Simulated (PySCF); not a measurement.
# Single-point calculation of SiH₂Br₂

- system: SiH₂Br₂, SMILES Br[SiH2]Br
- method: MP2/def2-SVPD, RHF, sfX2C (PySCF 2.14.0)

The geometry comes from this level: PBE0-D4/def2-TZVP.

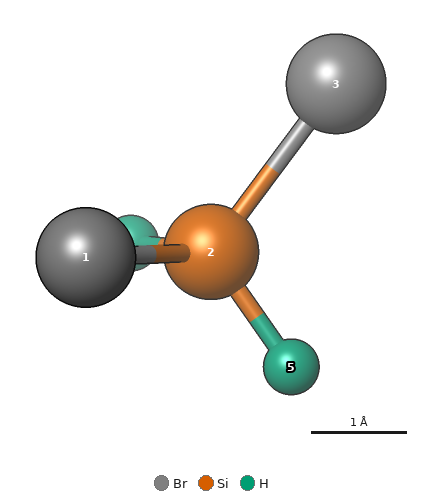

Figure 1. The structure (ball-and-stick view, seen at an oblique angle; atoms are numbered from 1 in the order of the input). Bond lengths as drawn: Br–Si 2.21 Å and H–Si 1.48 Å.

### Input file (calc.py)
```python
from pyscf import gto, scf, mp

system = gto.M(
    atom='''
Br      -1.672690      -1.239290       0.362310
Si       0.158230      -0.046290       0.054680
Br      -0.295570       1.814160      -1.042010
H        1.103430      -0.843230      -0.751710
H        0.706590       0.314640       1.376730
''',
    verbose=4,
    basis='def2-svpd',
    charge=0,
    spin=0,
    max_memory=1860,
)

mf = scf.RHF(system)
mf = mf.x2c()
mf.kernel()

pt = mp.MP2(mf, frozen=23).run()
etot = pt.e_tot
print('E = %.10f Eh' % etot)
```

Machine: 1 thread of Intel Xeon @ 2.50GHz (Skylake/Cascade Lake), 189 GiB of memory available, shared host.

Launched with:
```bash
OMP_NUM_THREADS=1 python calc.py
```

### Log
```
PySCF version 2.14.0

[INPUT] num. atoms = 5
[INPUT] num. electrons = 86
[INPUT] charge = 0
[INPUT] spin (= nelec alpha-beta = 2S) = 0
[INPUT] symmetry False subgroup None
[INPUT] Mole.unit = angstrom
[INPUT] Symbol           X                Y                Z      unit          X                Y                Z       unit  Magmom
[INPUT]  1 Br    -1.672690000000  -1.239290000000   0.362310000000 AA   -3.160925991299  -2.341918688912   0.684666672191 Bohr   0.0
[INPUT]  2 Si     0.158230000000  -0.046290000000   0.054680000000 AA    0.299011364690  -0.087475422306   0.103330224491 Bohr   0.0
[INPUT]  3 Br    -0.295570000000   1.814160000000  -1.042010000000 AA   -0.558546350638   3.428265546141  -1.969113519058 Bohr   0.0
[INPUT]  4 H      1.103430000000  -0.843230000000  -0.751710000000 AA    2.085180497629  -1.593473760017  -1.420526025097 Bohr   0.0
[INPUT]  5 H      0.706590000000   0.314640000000   1.376730000000 AA    1.335261582356   0.594583427833   2.601642647472 Bohr   0.0

nuclear repulsion = 448.279263033008
number of shells = 48
number of NR pGTOs = 228
number of NR cGTOs = 122
basis = def2-svpd
ecp = {}

******** <class 'pyscf.x2c.sfx2c1e.sfX2C1eRHF'> ********
method = sfX2C1eRHF
initial guess = minao
damping factor = 0
level_shift factor = 0
DIIS = <class 'pyscf.scf.diis.CDIIS'>
diis_start_cycle = 1
diis_space = 8
diis_damp = 0
SCF conv_tol = 1e-09
SCF conv_tol_grad = None
SCF max_cycles = 50
direct_scf = True
direct_scf_tol = 1e-13

******** <class 'pyscf.x2c.sfx2c1e.SpinFreeX2CHelper'> ********
approx = 1e
xuncontract = 1
Set gradient conv threshold to 3.16228e-05
Initial guess from minao.
init E= -5482.1228962697
  HOMO = -0.351490371818653  LUMO = 0.0247021158485756  gap/eV = 10.23672
cycle= 1 E= -5484.17061384181  delta_E= -2.05  |g|= 0.394  |ddm|= 2.17
  HOMO = -0.417376745442457  LUMO = 0.0458901545787045  gap/eV = 12.60613
cycle= 2 E= -5484.21282054487  delta_E= -0.0422  |g|= 0.217  |ddm|= 0.953
  HOMO = -0.42294069215433  LUMO = 0.0681209254588913  gap/eV = 13.36247
cycle= 3 E= -5484.22491305039  delta_E= -0.0121  |g|= 0.0278  |ddm|= 0.312
  HOMO = -0.422959777181294  LUMO = 0.0700400095524083  gap/eV = 13.41521
cycle= 4 E= -5484.22537276812  delta_E= -0.00046  |g|= 0.00706  |ddm|= 0.118
  HOMO = -0.422944894787577  LUMO = 0.0700784356762689  gap/eV = 13.41585
cycle= 5 E= -5484.2253991876  delta_E= -2.64e-05  |g|= 0.00184  |ddm|= 0.0203
  HOMO = -0.422932011735818  LUMO = 0.0700635508579914  gap/eV = 13.41509
cycle= 6 E= -5484.22540216415  delta_E= -2.98e-06  |g|= 0.00059  |ddm|= 0.00555
  HOMO = -0.423065092829676  LUMO = 0.0700401619464266  gap/eV = 13.41808
cycle= 7 E= -5484.22540251182  delta_E= -3.48e-07  |g|= 0.000147  |ddm|= 0.00193
  HOMO = -0.423045722162787  LUMO = 0.0700466359878904  gap/eV = 13.41773
cycle= 8 E= -5484.22540252772  delta_E= -1.59e-08  |g|= 3.17e-05  |ddm|= 0.000452
  HOMO = -0.423049899849626  LUMO = 0.0700442976076214  gap/eV = 13.41778
cycle= 9 E= -5484.22540252843  delta_E= -7.1e-10  |g|= 7.98e-06  |ddm|= 9.09e-05
  HOMO = -0.423050548105533  LUMO = 0.0700443062907636  gap/eV = 13.41779
```

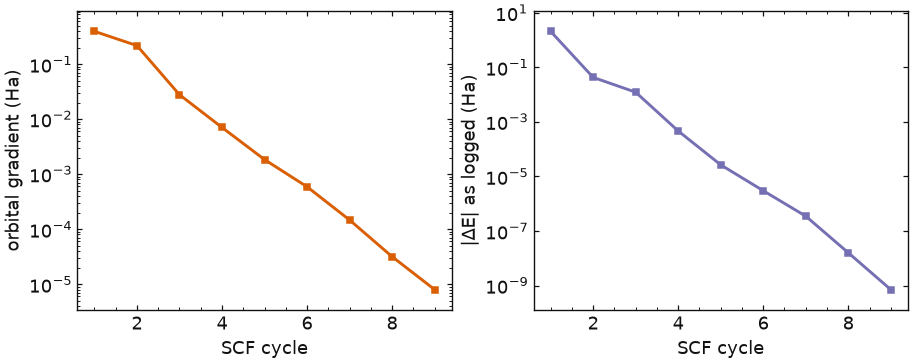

Figure 2. Convergence of the self-consistent field: orbital gradient and size of the energy change against the SCF cycle. The residual falls at every step.

```
Extra cycle  E= -5484.22540252847  delta_E= -3.37e-11  |g|= 3.11e-06  |ddm|= 2.13e-05
converged SCF energy = -5484.22540252847

******** <class 'pyscf.mp.mp2.RMP2'> ********
nocc = 20, nmo = 99
frozen orbitals 23
E(RMP2) = -5484.7994989989  E_corr = -0.57409647043391
E(SCS-RMP2) = -5484.76525583384  E_corr = -0.539853305374074
E_corr(same-spin) = -0.171995145169175
E_corr(oppo-spin) = -0.402101325264735
E = -5484.7994989989 Eh
```

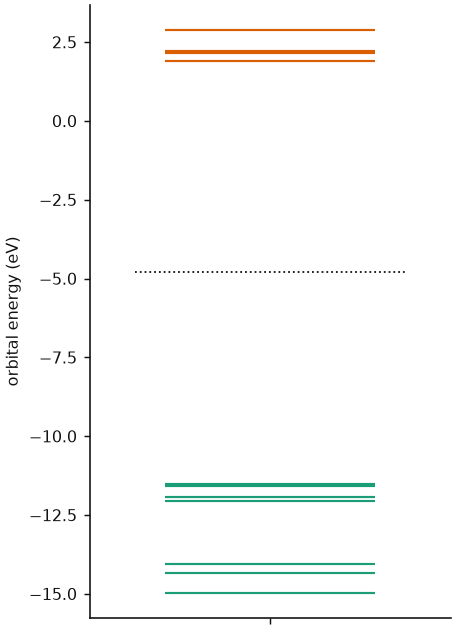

Figure 3. Orbital energies near the frontier (SCF reference); the dotted line parts filled from empty levels, and levels within 0.02 eV of each other stand side by side. Highest filled −11.51 eV, lowest empty 1.91 eV, 13.42 eV apart.

### Results in brief

| quantity | value |
| --- | --- |
| outcome | converged |
| total energy | −5484.799499 hartree |
| SCF energy | −5484.225403 hartree |
| correlation energy | −0.574096 hartree |
| basis functions | 122 |
| HOMO of the SCF reference | −11.51 eV |
| LUMO of the SCF reference | 1.91 eV |
| wall time | 9.3 s |
| peak memory | 0.44 GiB |
